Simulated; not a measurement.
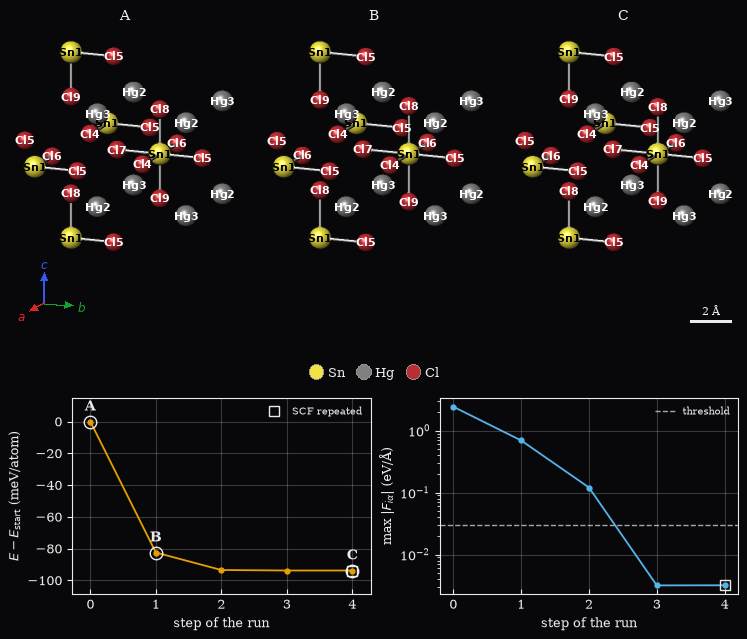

Frames of a relaxation of crystalline SnHg$_{2}$Cl$_{6}$ (a generated structure, set up in Fm-3m), marked on the history of the run. Style: ball-and-stick. Shown: the atoms within 5.8 Å of the atom that moves most (axes of the conventional cell (4 times the calculation's cell)), slightly off an axis. Lengths and directions refer to the drawn axes.

The start is a swapped structure.

Method: DFT, PAW plane waves, r2SCAN.

The input:
```yaml
crystal:
  lattice:
    - [0.0, 4.77255, 4.77255]
    - [4.77255, 0.0, 4.77255]
    - [4.77255, 4.77255, 0.0]
  atoms:
    - { symbol: Sn, position: [0.0, 0.0, 0.0] }
    - { symbol: Hg, position: [0.25, 0.25, 0.25] }
    - { symbol: Hg, position: [0.75, 0.75, 0.75] }
    - { symbol: Cl, position: [0.76, 0.24, 0.24] }
    - { symbol: Cl, position: [0.24, 0.76, 0.24] }
    - { symbol: Cl, position: [0.24, 0.76, 0.76] }
    - { symbol: Cl, position: [0.76, 0.24, 0.76] }
    - { symbol: Cl, position: [0.24, 0.24, 0.76] }
    - { symbol: Cl, position: [0.76, 0.76, 0.24] }
  symmetry: { tolerance: 0.0003 }
kpoints:
  mp_grid: { grid: [6, 6, 6], shift: [0, 0, 0] }
magnetization:
  spin_polarized: false
scf:
  occupations: { method: fermi_dirac, width: 0.05 }
  lower_state_search: "off"
hamiltonian:
  pseudopotentials: { kind: paw }
  xc: r2scan
basis:
  ecutwfc: 500
  fft_grid_basis: typed
relax:
  max_steps: 60
  f_tol: 0.03
output:
  forces: true
  stress: true
  eigenvalues: true
  bader: true
  populations: true
  elf: true
  write_potential: true
  volumetric_format: npy
  dos:
    e_range: [-12, 8]
    de: 0.05
    projected: { site_lists: { Cl: [Cl], Hg: [Hg], Sn: [Sn] } }
  write_density: true
checkpoint:
  read: saved_state
```

Run as
```bash
dft run input.yaml --threads 2 --pin off --max-ram 2560MiB --backend cpu --events-out ev --progress --plain --runs-dir out
```

### What happens along the run?

After 3 accepted moves (4 points after the start) the energy has fallen by 93.8 meV per atom. The largest force component goes from 2.4 to 0.0032 eV/Å. 1 step only repeated the SCF at the same geometry. The largest moves, 0.12 Å, are those of Cl4, Cl5, Cl6, Cl7, Cl8 and Cl9. Cl7 goes along −b. Hg and Sn stay in place. The cell doesn't change. Near-neighbour distances that change, for instance: Sn1–Cl4 2.291 → 2.415 Å. The space group stays Fm-3m (No. 225). From step 0 to 1: Cl atoms move most (0.17 Å), energy −82.4 meV per atom. From step 1 to 4: Cl atoms move most (0.05 Å), energy −11.3 meV per atom.

| step | E − E(0), meV/atom | largest force component, eV/Å | note |
| --- | --- | --- | --- |
| 0 | 0.00 | 2.4410 |  |
| 1 | -82.45 | 0.6964 |  |
| 2 | -93.45 | 0.1211 |  |
| 3 | -93.75 | 0.0032 |  |
| 4 | -93.75 | 0.0032 | same geometry, SCF repeated |

Run time: the run behind this (9 atoms in its input) took 2 min (wall time) on 2 threads of Arm Neoverse V1, with a peak memory of 1.2 GiB. The host was shared, so the time is rough. The program was a development build.
